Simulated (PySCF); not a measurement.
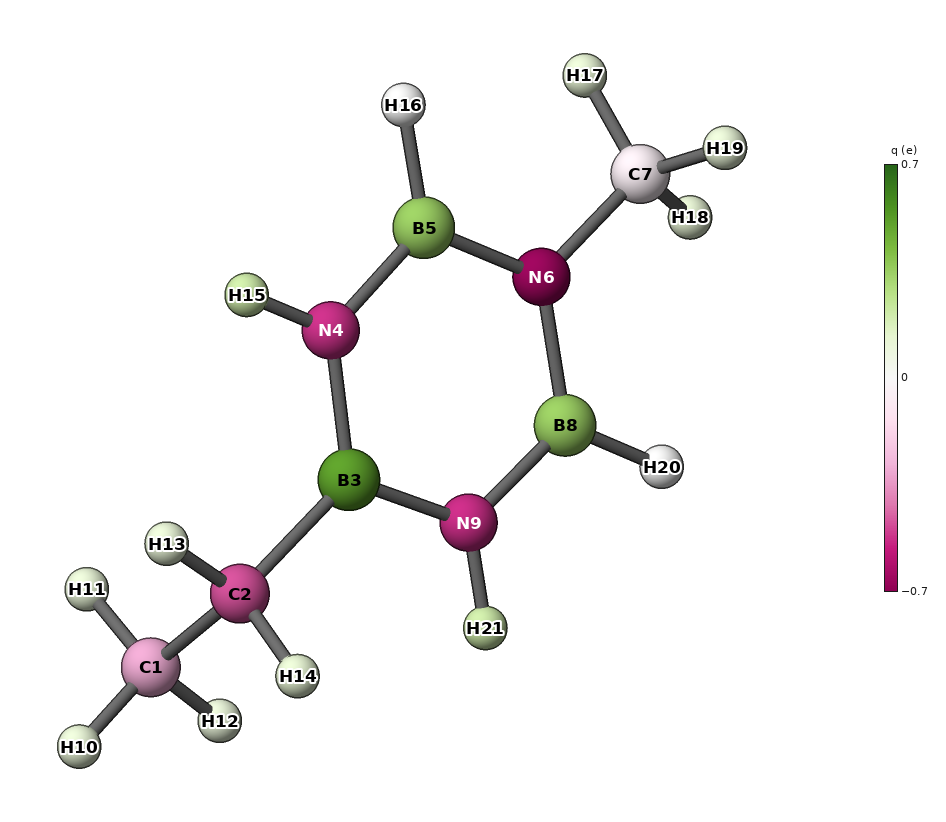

Atoms are coloured by their Mulliken charges. The geometry was computed by an optimisation with GFN2-xTB. No frequency run is at hand to confirm it as a minimum. Method: PBE0/pcSseg-1, gas phase (PySCF 2.14.0).

Q: Which atom carries the highest charge (most positive or least negative)?

A: B3 (0.50 e).

Q: And the lowest?

A: N6 (−0.66 e).

Give the Mulliken charges atom by atom.

| atom | value (e) |
| --- | --- |
| C1 | −0.30 |
| C2 | −0.47 |
| B3 | 0.50 |
| N4 | −0.52 |
| B5 | 0.35 |
| N6 | −0.66 |
| C7 | −0.05 |
| B8 | 0.35 |
| N9 | −0.53 |
| H10 | 0.11 |
| H11 | 0.11 |
| H12 | 0.10 |
| H13 | 0.11 |
| H14 | 0.12 |
| H15 | 0.21 |
| H16 | 0.00 |
| H17 | 0.12 |
| H18 | 0.12 |
| H19 | 0.11 |
| H20 | 0.00 |
| H21 | 0.21 |

Mulliken values depend strongly on the basis set and can even reverse the polarity of a bond. The geometry is semi-empirical. Around B such bond lengths and angles can be off by a tenth of an ångström or more and by several degrees, and values that hang on the shape move with them.

Cost: the PBE0/pcSseg-1 NMR shielding run behind this (21 atoms in its input) took 76 s of wall time on one thread of Arm Neoverse N1, with a peak memory of 1 GiB. The host was shared with other jobs, which can slow a run.
